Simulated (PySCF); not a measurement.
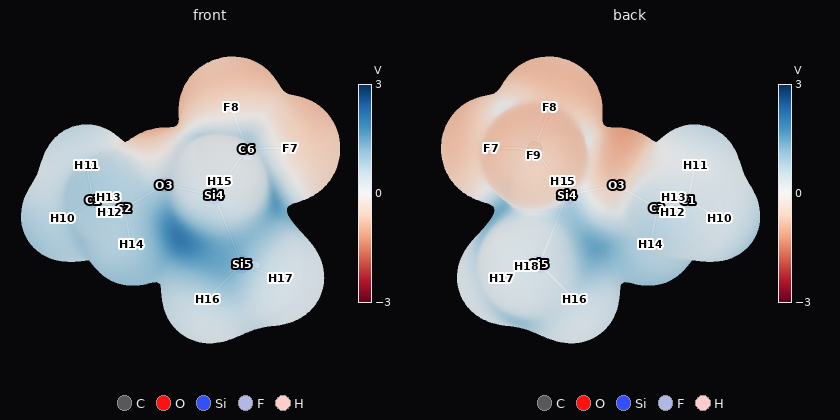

Figure 1: C$_{3}$H$_{9}$F$_{3}$OSi$_{2}$. The molecular electrostatic potential painted on the density surface at 0.002 e/bohr³, seen from the front and from behind; red is negative and blue positive.

Geometry: GFN2-xTB.

Computed with PySCF 2.14.0, PBE0/pcSseg-1, SCF density, gas phase, non-relativistic.

Input file:

```
{"job": {"kind": "nmr", "xc": "PBE0", "basis": "pcSseg-1"}, "charge": 0, "multiplicity": 1}
C      2.720463    -0.085894     0.714790
C      1.757819    -0.329240    -0.435443
O      0.628446     0.493491    -0.285293
Si    -0.895423     0.284850    -0.766615
Si    -1.885846    -1.631597     0.060504
C     -1.702672     1.825652     0.088847
F     -3.004530     1.931002    -0.272583
F     -1.142547     3.008274    -0.214323
F     -1.710755     1.745181     1.436988
H      3.598045    -0.716010     0.601647
H      3.027328     0.956422     0.726977
H      2.234975    -0.314978     1.659739
H      2.233537    -0.089886    -1.392493
H      1.447104    -1.379920    -0.462767
H     -1.031243     0.599321    -2.196714
H     -0.951490    -2.762393    -0.057334
H     -3.084761    -1.997555    -0.694597
H     -2.247208    -1.530403     1.477015
```

Launched as:

```sh
OMP_NUM_THREADS=1 python probes_run.py task.json out
```

### Which sites attract a positive test charge, and which a negative one?

A positive charge is drawn to the negative regions and a negative charge to the positive ones. The most negative region (about −1.1 V) lies over O3, the most positive (about +1.9 V) over Si4. O3 is a likely acceptor of a hydrogen bond.

Time and hardware: the PBE0/pcSseg-1 NMR shielding run behind this (18 atoms in its input) took 93 s of wall time on one thread of Arm Neoverse N1, with a peak memory of 0.91 GiB. The host was shared, so the time is rough.
